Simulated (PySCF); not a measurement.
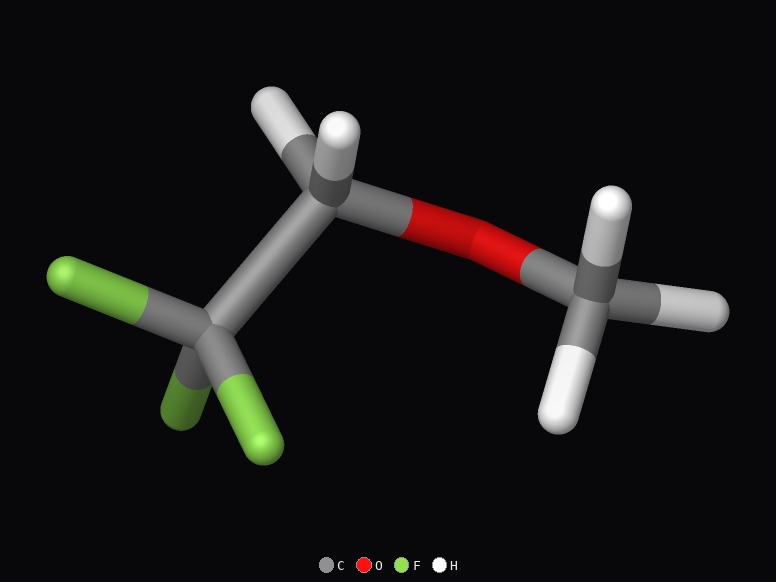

Computed geometry: PBE0-D3(BJ)/def2-SVP optimisation. No frequency run is at hand to confirm it as a minimum. Properties computed with B3LYP/def2-SVPD in acetone (IEF-PCM) (PySCF 2.14.0). Excitations: vertical, linear response.

Question: Estimate the mean static polarisability.

Answer: 57.4 bohr³.

Question: What is the brightest of the 6 lowest singlets?

Answer: 8.52 eV.

Question: What is the LUMO energy (Kohn–Sham orbital)?

Answer: 0.49 eV.

Question: What is the lowest vertical singlet excitation?

Answer: 7.29 eV.

Cost: the TDDFT B3LYP/def2-SVPD run behind this (12 atoms in its input) took 27 s of wall time on one thread of Intel Xeon Platinum 8488C, with a peak memory of 0.84 GiB. The host was shared with other jobs.
